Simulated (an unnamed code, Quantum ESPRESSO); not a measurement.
# W(100), 5 layers against a metal electrode: the electrode's level over the Fermi level at a withheld member of a series

How the rows were computed: Quantum ESPRESSO 7.5, PBE, GBRV ultrasoft. The slab is relaxed neutral, then held. ESM with bc3: vacuum below and a metal electrode about 6 Å above the top atoms. Cold smearing of 0.02 Ry. Charges are set per cell from the starting area. The slabs take the lattice constants of the bulk relaxed by the same program. The series steps the charge of the slab (positive: electrons removed).

| charge of the slab | electrode's level over the Fermi level (eV) |
| --- | --- |
| 1 ×10¹³ e/cm² | 4.880 |
| 2 ×10¹³ e/cm² | 5.620 |
| 3 ×10¹³ e/cm² | 6.370 |
| 4.5 ×10¹³ e/cm² | 7.508 |
| 6 ×10¹³ e/cm² | 8.664 |
| 7 ×10¹³ e/cm² | 9.445 |

One more run was made and is withheld. What is the electrode's level over the Fermi level at 8 ×10¹³ e/cm²?

**Worked estimate.** The rows at 6 ×10¹³ e/cm² and 7 ×10¹³ e/cm² give a slope of (9.445 − (8.664))/(7 − (6)) = 0.781, so a straight line gives 10.226 eV. A parabola through these and the row at 4.5 ×10¹³ e/cm² gives 10.234 eV.

**Check.** 10.233 eV. The line misses by −0.007 and the parabola by +0.001 eV. Both misses are under 5 % of the step from the nearer row.

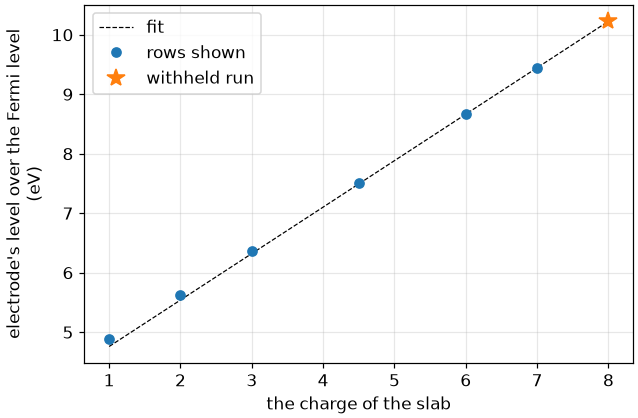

The rows shown, the fit and the withheld run.

Caveats: Vacuum fills the gap; ions don't answer the charge; added electrons can spill towards the electrode at the most negative charges. Charges count on the starting cell, which the relaxation changed by some per cent. Members without a usable value, or on the other side of zero field or charge, are not listed.

Measured cost of this study's runs, whether or not they are used above (Quantum ESPRESSO's pw.x, SCF, PBE, W, 5 atoms, k-mesh 10×10×1, cutoff 40 Ry): 10 runs, 1.8 to 4 min each, on 4 MPI ranks of Arm Neoverse V1, shared host.
